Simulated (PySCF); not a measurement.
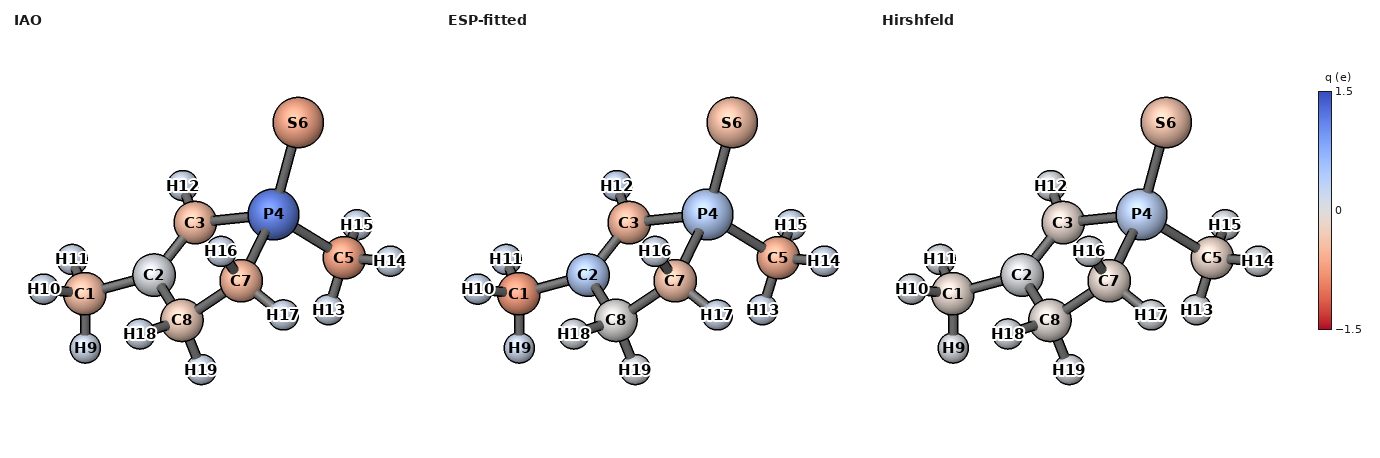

Atomic charges of one calculation by 3 schemes, on one colour scale. Computed geometry: GFN2-xTB optimisation. No frequency run is at hand to confirm it as a minimum. Method: PBE0/pcSseg-1 (PySCF 2.14.0).

Question: On which atom do the schemes disagree most?

Answer: On P4 (from 0.34 to 1.09 e).

List the charges (e), one line for each set of equivalent atoms.

| atom | IAO | ESP-fitted | Hirshfeld |
| --- | --- | --- | --- |
| C1 | −0.43 | −0.71 | −0.11 |
| C2 | 0.06 | 0.39 | 0.03 |
| C3 | −0.44 | −0.48 | −0.12 |
| P4 | 1.09 | 0.40 | 0.34 |
| C5 | −0.65 | −0.56 | −0.16 |
| S6 | −0.62 | −0.42 | −0.36 |
| C7 | −0.49 | −0.39 | −0.11 |
| C8 | −0.27 | −0.02 | −0.07 |
| H9 | 0.15 | 0.19 | 0.05 |
| H10 | 0.16 | 0.20 | 0.05 |
| H11 | 0.15 | 0.20 | 0.05 |
| H12 | 0.17 | 0.23 | 0.05 |
| H13 | 0.16 | 0.19 | 0.05 |
| H14 | 0.17 | 0.17 | 0.05 |
| H15 | 0.17 | 0.19 | 0.05 |
| H16 | 0.17 | 0.14 | 0.05 |
| H17 | 0.16 | 0.17 | 0.05 |
| H18 | 0.15 | 0.06 | 0.05 |
| H19 | 0.15 | 0.05 | 0.05 |

The geometry is semi-empirical. Around P such bond lengths and angles can be off by a tenth of an ångström or more and by several degrees, and values that hang on the shape move with them.

Run time: the PBE0/pcSseg-1 NMR shielding run behind this (19 atoms in its input) took 84 s of wall time on one thread of Arm Neoverse N1, with a peak memory of 0.93 GiB. The host was shared, so the time is rough.
